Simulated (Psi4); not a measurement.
**B2NH2OF (SMILES OB1NB1F): TPSS/def2-SVP**

Aim: the vertical ionisation energy of B2NH2OF at TPSS/def2-SVP, from 2 runs. 

The calculation is run with Psi4 1.11.

3 further runs of the same task are left out: 3 set aside as unsound or not needed.

### Step 1. The molecule

B2NH2OF: 7 atoms, total charge 0, spin state singlet. As SMILES, `OB1NB1F`. Geometry: relaxed at PBE0-D4/def2-TZVP. This is one conformer, not always the lowest.

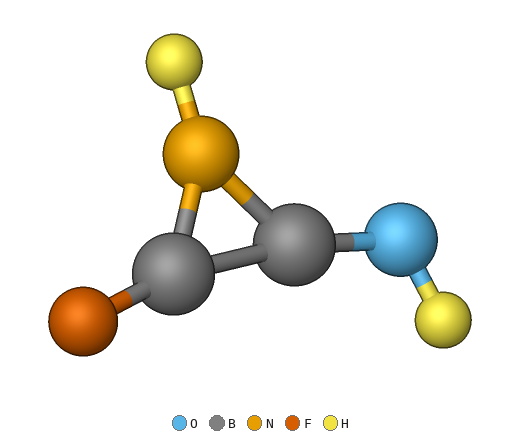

Viewed from a chosen angle; oxygen blue, boron grey, nitrogen amber, fluorine orange, hydrogen yellow.

### Step 2. Energy and forces at TPSS/def2-SVP

Input file input.inp:

```
memory 2.2 GB

molecule geom {
  0 1
  O
  B 1 1.346984
  N 2 1.42309 1 134.03307
  B 3 1.402812 2 68.84864 1 -179.96935
  F 4 1.317119 3 135.43543 2 179.94514
  H 1 0.959185 2 112.86082 3 -179.97154
  H 3 1.011778 4 146.57393 5 -0.03953
  symmetry c1
}

set {
  basis                def2-SVP
  puream               true
  e_convergence        1e-09
  d_convergence        1e-08
  scf_type             pk
  dft_radial_points    99
  dft_spherical_points 590
}

e_tot, wfn = gradient('tpss', return_wfn=True)
oeprop(wfn, 'DIPOLE', 'MAYER_INDICES', 'MULLIKEN_CHARGES')
```

Command:

```bash
$ psi4 -i input.inp -o input.out -n 1
```

input.out, cut to the lines that bear on the results:

```text
[...]
  Running in c1 symmetry.
[...]
  Nuclear repulsion =  135.227790667686122
[...]
  Multiplicity = 1
[...]
  Nalpha       = 18
  Nbeta        = 18
[...]
    Number of basis functions: 80
[...]
   @RKS iter   1:  -280.24092155324257   -3.32975e-02   1.22750e-02 DIIS/ADIIS
[...]
   @RKS iter  12:  -280.66249599884810   -4.71800e-12   7.47426e-09 DIIS
[...]
    Orbital Energies [Eh]
    ---------------------
    Doubly Occupied:
       1A    -24.419077     2A    -18.916237     3A    -14.118550
       4A     -6.644910     5A     -6.625082     6A     -1.108434
       7A     -0.953865     8A     -0.819647     9A     -0.550003
      10A     -0.513989    11A     -0.474964    12A     -0.399431
      13A     -0.397853    14A     -0.362969    15A     -0.338241
      16A     -0.323722    17A     -0.277101    18A     -0.216186
[...]
  @RKS Final Energy:  -280.66249599884810
   => Energetics <=
    Nuclear Repulsion Energy =            135.2277906676861221
    One-Electron Energy =                -652.9201385488181586
    Two-Electron Energy =                 271.9882073890173615
    DFT Exchange-Correlation Energy =     -34.9583555067334402
    Empirical Dispersion Energy =           0.0000000000000000
    VV10 Nonlocal Energy =                  0.0000000000000000
    Total Energy =                       -280.6624959988481010
[...]
  -Total Gradient:
     Atom            X                  Y                   Z
    ------   -----------------  -----------------  -----------------
       1       -0.000022124455     0.012593281582     0.004880906001
       2        0.000003482402    -0.007170104385     0.004297489992
       3       -0.000017185113     0.007448459930    -0.001161098758
       4        0.000031546403    -0.007307298289     0.001637334244
       5       -0.000010058576    -0.004306268779    -0.012587002240
       6        0.000007630686    -0.012031703922     0.004483727347
       7        0.000006790424     0.010785220870    -0.001557964660
[...]
 Multipole Moments:
 ------------------------------------------------------------------------------------
     Multipole            Electronic (a.u.)      Nuclear  (a.u.)        Total (a.u.)
 ------------------------------------------------------------------------------------
 L = 1.  Multiply by 2.5417464519 to convert [e a0] to [Debye]
 Dipole X            :         -0.0017637            0.0026784            0.0009146
 Dipole Y            :          1.7448103           -1.9662970           -0.2214867
 Dipole Z            :          3.4523543           -3.8750498           -0.4226955
 Magnitude           :                                                    0.4772093
[...]
  Mulliken Charges: (a.u.)
   Center  Symbol    Alpha    Beta     Spin     Total
       1     O     4.04656  4.04656  0.00000 -0.09312
       2     B     2.53506  2.53506  0.00000 -0.07013
       3     N     3.48785  3.48785  0.00000  0.02430
       4     B     2.54210  2.54210  0.00000 -0.08421
       5     F     4.53395  4.53395  0.00000 -0.06791
       6     H     0.40016  0.40016  0.00000  0.19968
       7     H     0.45431  0.45431  0.00000  0.09138
   Total alpha = 18.00000, Total beta = 18.00000, Total charge =  0.00000
  Mayer Bond Indices:
[...]
```

Run time: 35 s. Hardware: 1 thread of AMD EPYC 9B14 (Zen 4), shared host; peak memory 1.2 GiB.

### Step 3. The doublet cation

Input file run.py:

```python
import psi4

psi4.set_memory(2200000000)
psi4.set_num_threads(1)
psi4.set_output_file('psi4.out', False)

mol = psi4.geometry("""
1 2
O
B 1 1.346984
N 2 1.42309 1 134.03307
B 3 1.402812 2 68.84864 1 -179.96935
F 4 1.317119 3 135.43543 2 179.94514
H 1 0.959185 2 112.86082 3 -179.97154
H 3 1.011778 4 146.57393 5 -0.03953
symmetry c1
""")

options = {'reference': 'uks', 'puream': True, 'e_convergence': 1e-09, 'd_convergence': 1e-08, 'scf_type': 'pk', 'dft_radial_points': 99, 'dft_spherical_points': 590, 'maxiter': 100}
psi4.set_options(options)

e_tot, wfn = psi4.gradient("tpss/def2-SVP", molecule=mol, return_wfn=True)
print('gradient / Eh bohr^-1')
print(e_tot.np.round(6))
print(f'energy = {wfn.energy():.10f} Eh')
```

Command:

```bash
$ python run.py
```

psi4.out, cut to the lines that bear on the results:

```text
[...]
  Running in c1 symmetry.
[...]
  Nuclear repulsion =  135.227790667686122
[...]
  Multiplicity = 2
[...]
  Nalpha       = 18
  Nbeta        = 17
[...]
    Number of basis functions: 80
[...]
   @UKS iter   1:  -280.01804775815395    1.89576e-01   1.06313e-02 ADIIS/DIIS
[...]
   @UKS iter  15:  -280.31398619782243   -6.25278e-13   3.23597e-09 DIIS
[...]
   @S^2 Observed:                7.522695078E-01
[...]
  @UKS Final Energy:  -280.31398619782243
   => Energetics <=
    Nuclear Repulsion Energy =            135.2277906676861221
    One-Electron Energy =                -643.1971593987846063
    Two-Electron Energy =                 262.2435493499598351
    DFT Exchange-Correlation Energy =     -34.5881668166837812
    Empirical Dispersion Energy =           0.0000000000000000
    VV10 Nonlocal Energy =                  0.0000000000000000
    Total Energy =                       -280.3139861978224303
[...]
 Multipole Moments:
 ------------------------------------------------------------------------------------
     Multipole            Electronic (a.u.)      Nuclear  (a.u.)        Total (a.u.)
 ------------------------------------------------------------------------------------
 L = 1.  Multiply by 2.5417464519 to convert [e a0] to [Debye]
 Dipole X            :         -0.0011226            0.0026784            0.0015558
 Dipole Y            :          1.9025360           -1.9662970           -0.0637609
 Dipole Z            :          3.0644372           -3.8750498           -0.8106126
 Magnitude           :                                                    0.8131179
[...]
  -Total Gradient:
     Atom            X                  Y                   Z
    ------   -----------------  -----------------  -----------------
       1        0.000010854408    -0.009617717860    -0.046635784854
       2       -0.000041785124     0.069939261908     0.092402305056
       3        0.000006280359    -0.074978266374     0.013746087808
       4        0.000096559617     0.024893426644    -0.111619497677
       5       -0.000048909011    -0.006853373479     0.032046190755
       6       -0.000012643635    -0.018213978372     0.022943701713
       7       -0.000010263611     0.014842234688    -0.002889607015
[...]
```

The script printed:

```text
gradient / Eh bohr^-1
[[ 1.10000e-05 -9.61800e-03 -4.66360e-02]
 [-4.20000e-05  6.99390e-02  9.24020e-02]
 [ 6.00000e-06 -7.49780e-02  1.37460e-02]
 [ 9.70000e-05  2.48930e-02 -1.11619e-01]
 [-4.90000e-05 -6.85300e-03  3.20460e-02]
 [-1.30000e-05 -1.82140e-02  2.29440e-02]
 [-1.00000e-05  1.48420e-02 -2.89000e-03]]
energy = -280.3139861978 Eh
```

Wall time 68 s (1 thread of AMD EPYC 9B14 (Zen 4), shared host); peak memory 1.2 GiB.

### Step 4. Results

Level: TPSS/def2-SVP.

| quantity | value |
| --- | --- |
| singlet B2NH2OF: total energy | -280.66250 Eh |
| singlet B2NH2OF: dipole moment | 1.21 D |
| singlet B2NH2OF: HOMO energy | -5.88 eV |
| singlet B2NH2OF: LUMO energy | -0.31 eV |
| singlet B2NH2OF: HOMO–LUMO gap | 5.57 eV |
| singlet B2NH2OF: largest force on an atom | 0.695 eV/Å |
| doublet cation: total energy | -280.31399 Eh |
| doublet cation: HOMO energy (highest over α and β) | -14.57 eV |
| doublet cation: LUMO energy (lowest over α and β) | -12.96 eV |
| doublet cation: ⟨S²⟩ | 0.752 |
| doublet cation: largest force on an atom | 5.959 eV/Å |
| vertical ionisation energy (to the doublet cation) | 9.483 eV |

What this shows: Removing an electron at fixed nuclei costs 9.48 eV (219 kcal/mol). The largest force (singlet B2NH2OF) is 0.69 eV/Å: the shape isn't a stationary point for this species at this level. The negative HOMO energy of the first species, 5.88 eV, lies 3.60 eV below that difference.
